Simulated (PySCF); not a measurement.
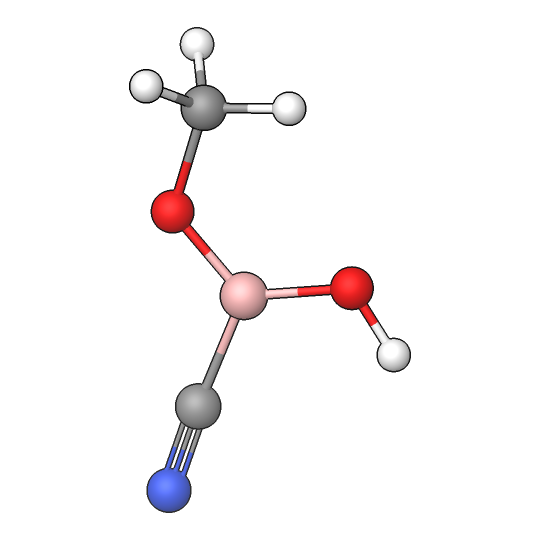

Double and triple bonds are drawn as two and three sticks. Colours: carbon grey, oxygen red, boron pink, nitrogen blue, hydrogen white.

Computed geometry: PBE0-D3(BJ)/def2-SVP optimisation. No frequency run is at hand to confirm it as a minimum.

Give the formula.

Answer. C₂H₄BNO₂, 10 atoms: 2 carbon, 4 hydrogen, 1 boron, 1 nitrogen and 2 oxygen.

How many bonds of each kind are drawn?

Answer. 3 C–H, 2 B–O, 1 C–O, 1 C–B, 1 C–N, 1 O–H.

More results for the same structure follow; atom numbers are the same in all pictures, views and colours differ.

### Dipole moment

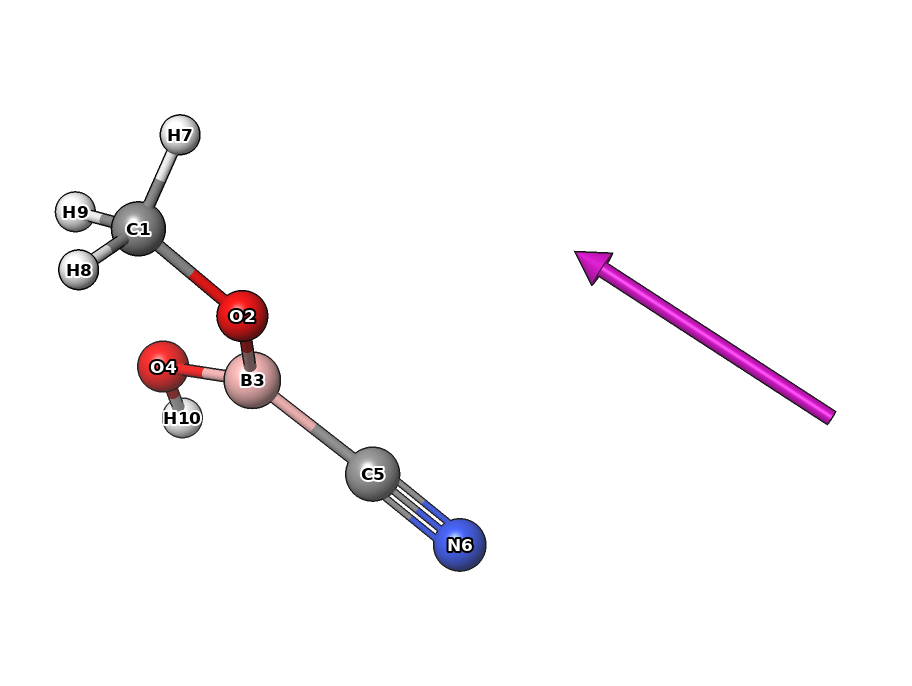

The arrow beside the molecule shows the direction of the dipole moment, from the negative to the positive end (its length means nothing). No frequency run is at hand to confirm it as a minimum. Level of theory: LC-wPBE/def2-SVPD, gas phase (PySCF 2.14.0).

How large is the dipole moment?

Answer. 3.95 D; it points from the side of N6 to the side of H9 (the outermost atoms at the two ends).

### Polarisability

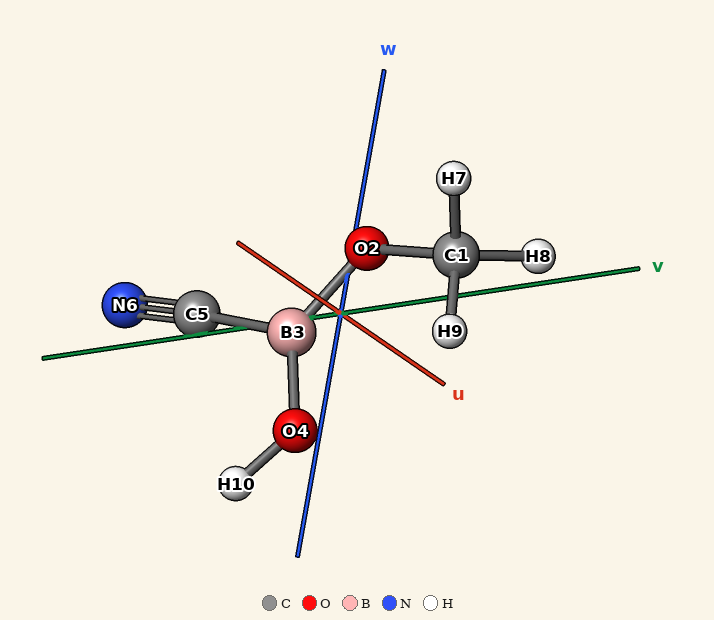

The lines u, v and w are the principal axes of the static dipole polarisability. No frequency run is at hand to confirm it as a minimum. Method: LC-wPBE/def2-SVPD (PySCF 2.14.0).

Along which axis is the molecule most polarisable, and along which least?

Answer. Most along v (close to the long direction C1···N6), least along u.

Give the three principal values.

Answer. u 36.3, v 63.5, w 44.9 bohr³; mean 48.2, anisotropy 24.0 bohr³.

### Excitation

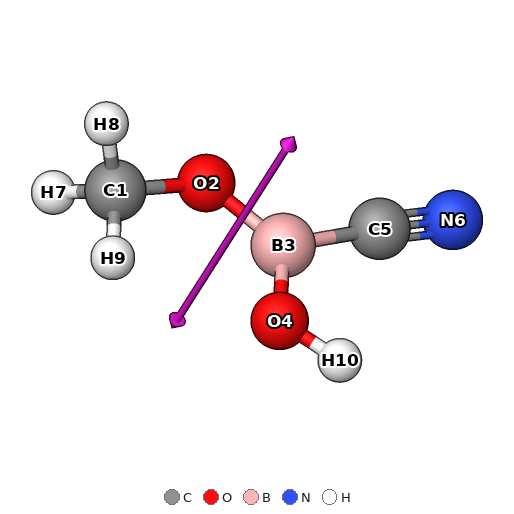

The double arrow shows the direction of the transition dipole to excited singlet state 7 (its length means nothing). No frequency run is at hand to confirm it as a minimum. Properties computed with TDDFT CAM-B3LYP/def2-SVPD, vertical, gas phase, core orbitals frozen in the response (PySCF 2.14.0).

Where does the transition lie, and how strong is it?

Answer. 8.28 eV (150 nm), oscillator strength 0.018, mainly HOMO → LUMO+1 (weight 0.82); transition dipole 0.75 D.

Wall-clock times with 10 atoms in the input: PBE0-D3(BJ)/def2-SVP geometry optimisation, 33 s; TDDFT CAM-B3LYP/def2-SVPD, 71 s; TDDFT LC-wPBE/def2-SVPD, 96 s. They ran on one thread of Arm Neoverse V2. This isn't a like-for-like benchmark. The hosts were shared, so the times are rough.
